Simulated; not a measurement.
# Run report: ZrNH4OF3, molecular dynamics (part 1 of 5)

The run: molecular dynamics of ZrNH4OF3. Method and program: RKS PBE-D4/def2-SVP.

It belongs to a series of runs on one base structure; here: dynamics from the highest image of the converged band. Figures and captions count atoms from 1; the log counts them from 0 in places.

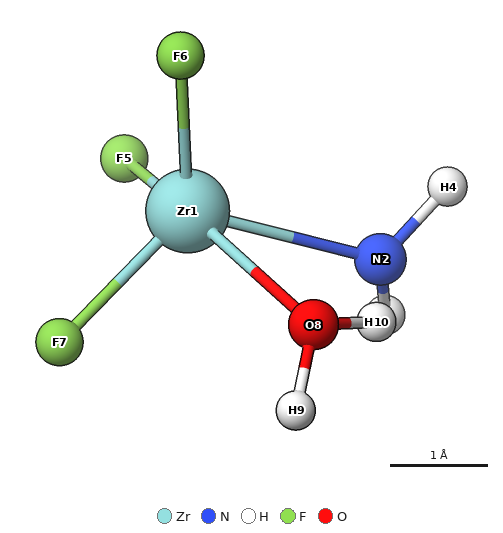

The input geometry (ball-and-stick view, seen at a tilt; atoms are numbered from 1 in the order of the input). Sticks mark near contacts. Bond lengths as drawn: F–Zr 1.91 to 1.92 Å, H–N 1.03 Å, H–O 0.97 to 1.12 Å, N–Zr 2.20 Å and O–Zr 2.26 Å.

### Input
```yaml
crystal:
  periodic: [false, false, false]
  atoms:
    - { symbol: Zr, position_ang: [-0.200111, 0.060282, 0.049711] }
    - { symbol: "N", position_ang: [-0.23016, -0.009744, 2.246428] }
    - { symbol: H, position_ang: [0.215911, -0.814028, 2.708712] }
    - { symbol: H, position_ang: [0.060446, 0.824164, 2.776212] }
    - { symbol: F, position_ang: [1.677803, -0.35129, -0.037524] }
    - { symbol: F, position_ang: [-0.317286, 1.818317, -0.700096] }
    - { symbol: F, position_ang: [-0.811278, -1.419365, -1.017285] }
    - { symbol: O, position_ang: [-2.27037, 0.026818, 0.956222] }
    - { symbol: H, position_ang: [-2.947584, -0.662099, 0.832869] }
    - { symbol: H, position_ang: [-1.631771, -0.082756, 1.870053] }
basis:
  gaussian: { orbitals: def2-SVP }
hamiltonian:
  xc: pbe
  dispersion: d4
md:
  timestep: 0.5
  n_steps: 200
  ensemble: nve
  temperature: 100.0
  initial_velocities: maxwell_boltzmann
  seed: 11893
```

Machine: 4 threads of Arm Neoverse V2, 24 GiB of memory available, shared host.

Command:
```bash
dft run input.yaml --threads 4 --pin off --max-ram 5120MiB --backend cpu --events-out ev --progress --plain --runs-dir out
```

### What the program printed
```
Engine: dft, aarch64-unknown-linux-gnu
Functional definition: PBE
  parameter kappa = 0.804
  parameter beta = 0.06672455060314922
  exchange = pbe_x(kappa = kappa, mu = beta*pi^2/3)
  correlation = pbe_c(beta = beta)
1269 factors; their error is unknown
mean field evaluation 1: about -13005.8361 eV, gradient 9.5e1 eV
mean field evaluation 2: about -12855.6685 eV, gradient 2.7e2 eV
mean field evaluation 4: about -13021.3189 eV, gradient 1.1e1 eV
mean field evaluation 8: about -13021.5805 eV, gradient 2.2e-1 eV
mean field evaluation 16: about -13021.5293 eV, gradient 1.3e-3 eV
mean field -13021.52927292 eV, -478.5323744702 hartree, gradient 1.4e-5 eV, S^2 0.000000; 0 other end points of the search recorded, 0 dependent functions left out
the calculation of the forces begins
reference -13021.52935609 eV, -478.5323775265 hartree; 29, 29 occupied and 92, 92 virtual orbitals, 1269 factors
md step     0: t =     0.00 fs  T =   100.0 K  F+E_penalty+E_count = -13021.72322836 eV  E_kin = 0.103408 eV  conserved = -13021.61982037 eV  (31 SCF iters)
these checks for a lower state are left out or cut short: starts, cluster_reference, orbital_swaps, neighbouring_geometries, increment
1269 factors; their error is unknown
mean field -13021.52825584 eV, -478.5323370934 hartree, gradient 1.4e-5 eV, S^2 0.000000; 0 other end points of the search recorded, 0 dependent functions left out
the calculation of the forces begins
reference -13021.52833901 eV, -478.5323401498 hartree; 29, 29 occupied and 92, 92 virtual orbitals, 1269 factors
md step     1: t =     0.50 fs  T =    99.1 K  F+E_penalty+E_count = -13021.72223039 eV  E_kin = 0.102432 eV  conserved = -13021.61979792 eV  (32 SCF iters, 3 dispersion substeps)
[... from here on the SCF iterations and repeated set-up lines of each step are left out, up to the last step ...]
md step     2: t =     1.00 fs  T =    96.5 K  F+E_penalty+E_count = -13021.71954085 eV  E_kin = 0.099800 eV  conserved = -13021.61974050 eV  (31 SCF iters, 3 dispersion substeps)
md step     3: t =     1.50 fs  T =    93.2 K  F+E_penalty+E_count = -13021.71605501 eV  E_kin = 0.096382 eV  conserved = -13021.61967311 eV  (31 SCF iters, 3 dispersion substeps)
md step     4: t =     2.00 fs  T =    90.1 K  F+E_penalty+E_count = -13021.71282744 eV  E_kin = 0.093204 eV  conserved = -13021.61962298 eV  (32 SCF iters, 3 dispersion substeps)
md step     5: t =     2.50 fs  T =    88.0 K  F+E_penalty+E_count = -13021.71064653 eV  E_kin = 0.091038 eV  conserved = -13021.61960834 eV  (31 SCF iters, 3 dispersion substeps)
md step     6: t =     3.00 fs  T =    87.1 K  F+E_penalty+E_count = -13021.70974305 eV  E_kin = 0.090110 eV  conserved = -13021.61963308 eV  (32 SCF iters, 3 dispersion substeps)
md step     7: t =     3.50 fs  T =    87.1 K  F+E_penalty+E_count = -13021.70973187 eV  E_kin = 0.090047 eV  conserved = -13021.61968488 eV  (32 SCF iters, 3 dispersion substeps)
md step     8: t =     4.00 fs  T =    87.1 K  F+E_penalty+E_count = -13021.70980280 eV  E_kin = 0.090062 eV  conserved = -13021.61974072 eV  (32 SCF iters, 3 dispersion substeps)
md step     9: t =     4.50 fs  T =    86.4 K  F+E_penalty+E_count = -13021.70908021 eV  E_kin = 0.089304 eV  conserved = -13021.61977591 eV  (32 SCF iters, 3 dispersion substeps)
md step    10: t =     5.00 fs  T =    84.4 K  F+E_penalty+E_count = -13021.70701181 eV  E_kin = 0.087238 eV  conserved = -13021.61977357 eV  (32 SCF iters, 3 dispersion substeps)
md step    11: t =     5.50 fs  T =    81.1 K  F+E_penalty+E_count = -13021.70363007 eV  E_kin = 0.083898 eV  conserved = -13021.61973257 eV  (31 SCF iters, 3 dispersion substeps)
md step    12: t =     6.00 fs  T =    77.3 K  F+E_penalty+E_count = -13021.69956601 eV  E_kin = 0.079896 eV  conserved = -13021.61966974 eV  (31 SCF iters, 3 dispersion substeps)
md step    13: t =     6.50 fs  T =    73.7 K  F+E_penalty+E_count = -13021.69578857 eV  E_kin = 0.076176 eV  conserved = -13021.61961300 eV  (32 SCF iters, 3 dispersion substeps)
md step    14: t =     7.00 fs  T =    71.2 K  F+E_penalty+E_count = -13021.69317174 eV  E_kin = 0.073583 eV  conserved = -13021.61958884 eV  (31 SCF iters, 3 dispersion substeps)
md step    15: t =     7.50 fs  T =    70.1 K  F+E_penalty+E_count = -13021.69208727 eV  E_kin = 0.072478 eV  conserved = -13021.61960895 eV  (31 SCF iters, 3 dispersion substeps)
md step    16: t =     8.00 fs  T =    70.2 K  F+E_penalty+E_count = -13021.69222625 eV  E_kin = 0.072562 eV  conserved = -13021.61966391 eV  (31 SCF iters, 3 dispersion substeps)
md step    17: t =     8.50 fs  T =    70.6 K  F+E_penalty+E_count = -13021.69274234 eV  E_kin = 0.073014 eV  conserved = -13021.61972837 eV  (32 SCF iters, 3 dispersion substeps)
md step    18: t =     9.00 fs  T =    70.5 K  F+E_penalty+E_count = -13021.69264192 eV  E_kin = 0.072868 eV  conserved = -13021.61977372 eV  (32 SCF iters, 3 dispersion substeps)
md step    19: t =     9.50 fs  T =    69.1 K  F+E_penalty+E_count = -13021.69122626 eV  E_kin = 0.071445 eV  conserved = -13021.61978144 eV  (30 SCF iters, 3 dispersion substeps)
md step    20: t =    10.00 fs  T =    66.4 K  F+E_penalty+E_count = -13021.68838025 eV  E_kin = 0.068630 eV  conserved = -13021.61975010 eV  (32 SCF iters, 3 dispersion substeps)
md step    21: t =    10.50 fs  T =    62.8 K  F+E_penalty+E_count = -13021.68459398 eV  E_kin = 0.064899 eV  conserved = -13021.61969495 eV  (31 SCF iters, 3 dispersion substeps)
md step    22: t =    11.00 fs  T =    59.1 K  F+E_penalty+E_count = -13021.68072879 eV  E_kin = 0.061089 eV  conserved = -13021.61963988 eV  (32 SCF iters, 3 dispersion substeps)
md step    23: t =    11.50 fs  T =    56.1 K  F+E_penalty+E_count = -13021.67764500 eV  E_kin = 0.058038 eV  conserved = -13021.61960742 eV  (32 SCF iters, 3 dispersion substeps)
md step    24: t =    12.00 fs  T =    54.4 K  F+E_penalty+E_count = -13021.67585016 eV  E_kin = 0.056240 eV  conserved = -13021.61960976 eV  (24 SCF iters, 3 dispersion substeps)
md step    25: t =    12.50 fs  T =    53.8 K  F+E_penalty+E_count = -13021.67530806 eV  E_kin = 0.055664 eV  conserved = -13021.61964434 eV  (33 SCF iters, 3 dispersion substeps)
md step    26: t =    13.00 fs  T =    53.9 K  F+E_penalty+E_count = -13021.67547916 eV  E_kin = 0.055784 eV  conserved = -13021.61969523 eV  (33 SCF iters, 3 dispersion substeps)
md step    27: t =    13.50 fs  T =    54.0 K  F+E_penalty+E_count = -13021.67556988 eV  E_kin = 0.055830 eV  conserved = -13021.61973991 eV  (32 SCF iters, 3 dispersion substeps)
md step    28: t =    14.00 fs  T =    53.3 K  F+E_penalty+E_count = -13021.67488460 eV  E_kin = 0.055126 eV  conserved = -13021.61975869 eV  (33 SCF iters, 3 dispersion substeps)
md step    29: t =    14.50 fs  T =    51.6 K  F+E_penalty+E_count = -13021.67313309 eV  E_kin = 0.053390 eV  conserved = -13021.61974289 eV  (32 SCF iters, 3 dispersion substeps)
md step    30: t =    15.00 fs  T =    49.2 K  F+E_penalty+E_count = -13021.67056377 eV  E_kin = 0.050865 eV  conserved = -13021.61969900 eV  (33 SCF iters, 3 dispersion substeps)
md step    31: t =    15.50 fs  T =    46.6 K  F+E_penalty+E_count = -13021.66786366 eV  E_kin = 0.048218 eV  conserved = -13021.61964555 eV  (32 SCF iters, 3 dispersion substeps)
md step    32: t =    16.00 fs  T =    44.7 K  F+E_penalty+E_count = -13021.66586813 eV  E_kin = 0.046263 eV  conserved = -13021.61960537 eV  (25 SCF iters, 3 dispersion substeps)
md step    33: t =    16.50 fs  T =    44.1 K  F+E_penalty+E_count = -13021.66520458 eV  E_kin = 0.045609 eV  conserved = -13021.61959560 eV  (23 SCF iters, 3 dispersion substeps)
md step    34: t =    17.00 fs  T =    44.9 K  F+E_penalty+E_count = -13021.66602641 eV  E_kin = 0.046406 eV  conserved = -13021.61962010 eV  (25 SCF iters, 3 dispersion substeps)
md step    35: t =    17.50 fs  T =    46.7 K  F+E_penalty+E_count = -13021.66795348 eV  E_kin = 0.048286 eV  conserved = -13021.61966788 eV  (33 SCF iters, 3 dispersion substeps)
md step    36: t =    18.00 fs  T =    48.9 K  F+E_penalty+E_count = -13021.67024337 eV  E_kin = 0.050525 eV  conserved = -13021.61971818 eV  (33 SCF iters, 3 dispersion substeps)
md step    37: t =    18.50 fs  T =    50.6 K  F+E_penalty+E_count = -13021.67211357 eV  E_kin = 0.052364 eV  conserved = -13021.61974998 eV  (33 SCF iters, 3 dispersion substeps)
md step    38: t =    19.00 fs  T =    51.6 K  F+E_penalty+E_count = -13021.67306852 eV  E_kin = 0.053317 eV  conserved = -13021.61975134 eV  (33 SCF iters, 3 dispersion substeps)
md step    39: t =    19.50 fs  T =    51.6 K  F+E_penalty+E_count = -13021.67308623 eV  E_kin = 0.053362 eV  conserved = -13021.61972404 eV  (30 SCF iters, 3 dispersion substeps)
md step    40: t =    20.00 fs  T =    51.2 K  F+E_penalty+E_count = -13021.67258940 eV  E_kin = 0.052907 eV  conserved = -13021.61968257 eV  (32 SCF iters, 3 dispersion substeps)
md step    41: t =    20.50 fs  T =    50.8 K  F+E_penalty+E_count = -13021.67222260 eV  E_kin = 0.052576 eV  conserved = -13021.61964672 eV  (32 SCF iters, 3 dispersion substeps)
md step    42: t =    21.00 fs  T =    51.2 K  F+E_penalty+E_count = -13021.67254517 eV  E_kin = 0.052913 eV  conserved = -13021.61963261 eV  (32 SCF iters, 3 dispersion substeps)
md step    43: t =    21.50 fs  T =    52.4 K  F+E_penalty+E_count = -13021.67378038 eV  E_kin = 0.054135 eV  conserved = -13021.61964574 eV  (31 SCF iters, 3 dispersion substeps)
md step    44: t =    22.00 fs  T =    54.2 K  F+E_penalty+E_count = -13021.67572963 eV  E_kin = 0.056051 eV  conserved = -13021.61967876 eV  (32 SCF iters, 3 dispersion substeps)
md step    45: t =    22.50 fs  T =    56.2 K  F+E_penalty+E_count = -13021.67788101 eV  E_kin = 0.058165 eV  conserved = -13021.61971635 eV  (32 SCF iters, 3 dispersion substeps)
md step    46: t =    23.00 fs  T =    57.9 K  F+E_penalty+E_count = -13021.67964648 eV  E_kin = 0.059904 eV  conserved = -13021.61974251 eV  (31 SCF iters, 3 dispersion substeps)
md step    47: t =    23.50 fs  T =    58.9 K  F+E_penalty+E_count = -13021.68060980 eV  E_kin = 0.060862 eV  conserved = -13021.61974792 eV  (32 SCF iters, 3 dispersion substeps)
md step    48: t =    24.00 fs  T =    58.9 K  F+E_penalty+E_count = -13021.68067363 eV  E_kin = 0.060941 eV  conserved = -13021.61973294 eV  (32 SCF iters, 3 dispersion substeps)
md step    49: t =    24.50 fs  T =    58.4 K  F+E_penalty+E_count = -13021.68005804 eV  E_kin = 0.060352 eV  conserved = -13021.61970562 eV  (32 SCF iters, 3 dispersion substeps)
md step    50: t =    25.00 fs  T =    57.5 K  F+E_penalty+E_count = -13021.67917843 eV  E_kin = 0.059502 eV  conserved = -13021.61967692 eV  (31 SCF iters, 3 dispersion substeps)
md step    51: t =    25.50 fs  T =    56.9 K  F+E_penalty+E_count = -13021.67847470 eV  E_kin = 0.058818 eV  conserved = -13021.61965644 eV  (31 SCF iters, 3 dispersion substeps)
md step    52: t =    26.00 fs  T =    56.7 K  F+E_penalty+E_count = -13021.67825894 eV  E_kin = 0.058609 eV  conserved = -13021.61964989 eV  (31 SCF iters, 3 dispersion substeps)
md step    53: t =    26.50 fs  T =    57.0 K  F+E_penalty+E_count = -13021.67862256 eV  E_kin = 0.058963 eV  conserved = -13021.61965906 eV  (32 SCF iters, 3 dispersion substeps)
md step    54: t =    27.00 fs  T =    57.8 K  F+E_penalty+E_count = -13021.67941723 eV  E_kin = 0.059738 eV  conserved = -13021.61967961 eV  (32 SCF iters, 3 dispersion substeps)
md step    55: t =    27.50 fs  T =    58.6 K  F+E_penalty+E_count = -13021.68032258 eV  E_kin = 0.060620 eV  conserved = -13021.61970273 eV  (32 SCF iters, 3 dispersion substeps)
md step    56: t =    28.00 fs  T =    59.2 K  F+E_penalty+E_count = -13021.68098390 eV  E_kin = 0.061266 eV  conserved = -13021.61971793 eV  (31 SCF iters, 3 dispersion substeps)
md step    57: t =    28.50 fs  T =    59.4 K  F+E_penalty+E_count = -13021.68117334 eV  E_kin = 0.061456 eV  conserved = -13021.61971783 eV  (32 SCF iters, 3 dispersion substeps)
md step    58: t =    29.00 fs  T =    59.2 K  F+E_penalty+E_count = -13021.68090075 eV  E_kin = 0.061199 eV  conserved = -13021.61970220 eV  (30 SCF iters, 3 dispersion substeps)
md step    59: t =    29.50 fs  T =    58.7 K  F+E_penalty+E_count = -13021.68041465 eV  E_kin = 0.060736 eV  conserved = -13021.61967841 eV  (32 SCF iters, 3 dispersion substeps)
md step    60: t =    30.00 fs  T =    58.4 K  F+E_penalty+E_count = -13021.68008794 eV  E_kin = 0.060430 eV  conserved = -13021.61965763 eV  (32 SCF iters, 3 dispersion substeps)
md step    61: t =    30.50 fs  T =    58.6 K  F+E_penalty+E_count = -13021.68024651 eV  E_kin = 0.060598 eV  conserved = -13021.61964894 eV  (32 SCF iters, 3 dispersion substeps)
md step    62: t =    31.00 fs  T =    59.4 K  F+E_penalty+E_count = -13021.68103014 eV  E_kin = 0.061375 eV  conserved = -13021.61965477 eV  (32 SCF iters, 3 dispersion substeps)
md step    63: t =    31.50 fs  T =    60.6 K  F+E_penalty+E_count = -13021.68235396 eV  E_kin = 0.062684 eV  conserved = -13021.61967045 eV  (31 SCF iters, 3 dispersion substeps)
md step    64: t =    32.00 fs  T =    62.2 K  F+E_penalty+E_count = -13021.68397778 eV  E_kin = 0.064290 eV  conserved = -13021.61968792 eV  (31 SCF iters, 3 dispersion substeps)
md step    65: t =    32.50 fs  T =    63.8 K  F+E_penalty+E_count = -13021.68562925 eV  E_kin = 0.065929 eV  conserved = -13021.61970033 eV  (32 SCF iters, 3 dispersion substeps)
md step    66: t =    33.00 fs  T =    65.2 K  F+E_penalty+E_count = -13021.68711001 eV  E_kin = 0.067405 eV  conserved = -13021.61970478 eV  (32 SCF iters, 3 dispersion substeps)
md step    67: t =    33.50 fs  T =    66.4 K  F+E_penalty+E_count = -13021.68834639 eV  E_kin = 0.068645 eV  conserved = -13021.61970102 eV  (31 SCF iters, 3 dispersion substeps)
md step    68: t =    34.00 fs  T =    67.4 K  F+E_penalty+E_count = -13021.68939841 eV  E_kin = 0.069709 eV  conserved = -13021.61968914 eV  (32 SCF iters, 3 dispersion substeps)
md step    69: t =    34.50 fs  T =    68.5 K  F+E_penalty+E_count = -13021.69045917 eV  E_kin = 0.070790 eV  conserved = -13021.61966908 eV  (32 SCF iters, 3 dispersion substeps)
md step    70: t =    35.00 fs  T =    69.8 K  F+E_penalty+E_count = -13021.69185015 eV  E_kin = 0.072207 eV  conserved = -13021.61964315 eV  (31 SCF iters, 3 dispersion substeps)
md step    71: t =    35.50 fs  T =    71.9 K  F+E_penalty+E_count = -13021.69398121 eV  E_kin = 0.074364 eV  conserved = -13021.61961753 eV  (31 SCF iters, 3 dispersion substeps)
md step    72: t =    36.00 fs  T =    75.1 K  F+E_penalty+E_count = -13021.69725421 eV  E_kin = 0.077654 eV  conserved = -13021.61960049 eV  (31 SCF iters, 3 dispersion substeps)
md step    73: t =    36.50 fs  T =    79.6 K  F+E_penalty+E_count = -13021.70194044 eV  E_kin = 0.082344 eV  conserved = -13021.61959692 eV  (31 SCF iters, 3 dispersion substeps)
md step    74: t =    37.00 fs  T =    85.6 K  F+E_penalty+E_count = -13021.70810978 eV  E_kin = 0.088506 eV  conserved = -13021.61960423 eV  (32 SCF iters, 3 dispersion substeps)
md step    75: t =    37.50 fs  T =    92.9 K  F+E_penalty+E_count = -13021.71567126 eV  E_kin = 0.096058 eV  conserved = -13021.61961372 eV  (31 SCF iters, 3 dispersion substeps)
md step    76: t =    38.00 fs  T =   101.4 K  F+E_penalty+E_count = -13021.72450888 eV  E_kin = 0.104892 eV  conserved = -13021.61961665 eV  (31 SCF iters, 3 dispersion substeps)
md step    77: t =    38.50 fs  T =   111.2 K  F+E_penalty+E_count = -13021.73462191 eV  E_kin = 0.115012 eV  conserved = -13021.61960979 eV  (31 SCF iters, 3 dispersion substeps)
md step    78: t =    39.00 fs  T =   122.4 K  F+E_penalty+E_count = -13021.74617064 eV  E_kin = 0.126569 eV  conserved = -13021.61960131 eV  (30 SCF iters, 3 dispersion substeps)
md step    79: t =    39.50 fs  T =   135.2 K  F+E_penalty+E_count = -13021.75936780 eV  E_kin = 0.139761 eV  conserved = -13021.61960724 eV  (31 SCF iters, 3 dispersion substeps)
md step    80: t =    40.00 fs  T =   149.5 K  F+E_penalty+E_count = -13021.77425003 eV  E_kin = 0.154604 eV  conserved = -13021.61964625 eV  (31 SCF iters, 3 dispersion substeps)
md step    81: t =    40.50 fs  T =   165.1 K  F+E_penalty+E_count = -13021.79041214 eV  E_kin = 0.170679 eV  conserved = -13021.61973307 eV  (33 SCF iters, 3 dispersion substeps)
md step    82: t =    41.00 fs  T =   180.8 K  F+E_penalty+E_count = -13021.80680477 eV  E_kin = 0.186932 eV  conserved = -13021.61987277 eV  (32 SCF iters, 3 dispersion substeps)
md step    83: t =    41.50 fs  T =   195.0 K  F+E_penalty+E_count = -13021.82168868 eV  E_kin = 0.201636 eV  conserved = -13021.62005293 eV  (32 SCF iters, 3 dispersion substeps)
md step    84: t =    42.00 fs  T =   205.6 K  F+E_penalty+E_count = -13021.83285546 eV  E_kin = 0.212621 eV  conserved = -13021.62023431 eV  (31 SCF iters, 3 dispersion substeps)
md step    85: t =    42.50 fs  T =   210.7 K  F+E_penalty+E_count = -13021.83824202 eV  E_kin = 0.217897 eV  conserved = -13021.62034510 eV  (32 SCF iters, 3 dispersion substeps)
md step    86: t =    43.00 fs  T =   209.6 K  F+E_penalty+E_count = -13021.83698864 eV  E_kin = 0.216692 eV  conserved = -13021.62029666 eV  (31 SCF iters, 3 dispersion substeps)
md step    87: t =    43.50 fs  T =   203.7 K  F+E_penalty+E_count = -13021.83066573 eV  E_kin = 0.210628 eV  conserved = -13021.62003760 eV  (32 SCF iters, 3 dispersion substeps)
md step    88: t =    44.00 fs  T =   197.5 K  F+E_penalty+E_count = -13021.82386508 eV  E_kin = 0.204235 eV  conserved = -13021.61962963 eV  (32 SCF iters, 3 dispersion substeps)
md step    89: t =    44.50 fs  T =   197.1 K  F+E_penalty+E_count = -13021.82311928 eV  E_kin = 0.203849 eV  conserved = -13021.61927048 eV  (32 SCF iters, 3 dispersion substeps)
md step    90: t =    45.00 fs  T =   207.7 K  F+E_penalty+E_count = -13021.83393006 eV  E_kin = 0.214737 eV  conserved = -13021.61919296 eV  (31 SCF iters, 3 dispersion substeps)
md step    91: t =    45.50 fs  T =   230.1 K  F+E_penalty+E_count = -13021.85742363 eV  E_kin = 0.237938 eV  conserved = -13021.61948555 eV  (32 SCF iters, 3 dispersion substeps)
md step    92: t =    46.00 fs  T =   260.3 K  F+E_penalty+E_count = -13021.88913315 eV  E_kin = 0.269122 eV  conserved = -13021.62001078 eV  (31 SCF iters, 3 dispersion substeps)
md step    93: t =    46.50 fs  T =   290.6 K  F+E_penalty+E_count = -13021.92102757 eV  E_kin = 0.300517 eV  conserved = -13021.62051030 eV  (31 SCF iters, 3 dispersion substeps)
md step    94: t =    47.00 fs  T =   313.8 K  F+E_penalty+E_count = -13021.94532413 eV  E_kin = 0.324542 eV  conserved = -13021.62078243 eV  (31 SCF iters, 3 dispersion substeps)
md step    95: t =    47.50 fs  T =   325.7 K  F+E_penalty+E_count = -13021.95756666 eV  E_kin = 0.336796 eV  conserved = -13021.62077069 eV  (32 SCF iters, 3 dispersion substeps)
md step    96: t =    48.00 fs  T =   326.0 K  F+E_penalty+E_count = -13021.95761558 eV  E_kin = 0.337080 eV  conserved = -13021.62053574 eV  (32 SCF iters, 3 dispersion substeps)
md step    97: t =    48.50 fs  T =   317.8 K  F+E_penalty+E_count = -13021.94885133 eV  E_kin = 0.328668 eV  conserved = -13021.62018345 eV  (32 SCF iters, 3 dispersion substeps)
md step    98: t =    49.00 fs  T =   306.4 K  F+E_penalty+E_count = -13021.93660423 eV  E_kin = 0.316792 eV  conserved = -13021.61981225 eV  (32 SCF iters, 3 dispersion substeps)
md step    99: t =    49.50 fs  T =   297.0 K  F+E_penalty+E_count = -13021.92662168 eV  E_kin = 0.307129 eV  conserved = -13021.61949245 eV  (32 SCF iters, 3 dispersion substeps)
md step   100: t =    50.00 fs  T =   294.6 K  F+E_penalty+E_count = -13021.92391821 eV  E_kin = 0.304649 eV  conserved = -13021.61926903 eV  (32 SCF iters, 3 dispersion substeps)
md step   101: t =    50.50 fs  T =   302.5 K  F+E_penalty+E_count = -13021.93201168 eV  E_kin = 0.312840 eV  conserved = -13021.61917138 eV  (31 SCF iters, 3 dispersion substeps)
```

The PBE-D4/def2-SVP dynamics run behind this (10 atoms in its input) took 4.9 min of wall time on 4 threads of Arm Neoverse V2. The machine was shared with other jobs. The program was a development build.
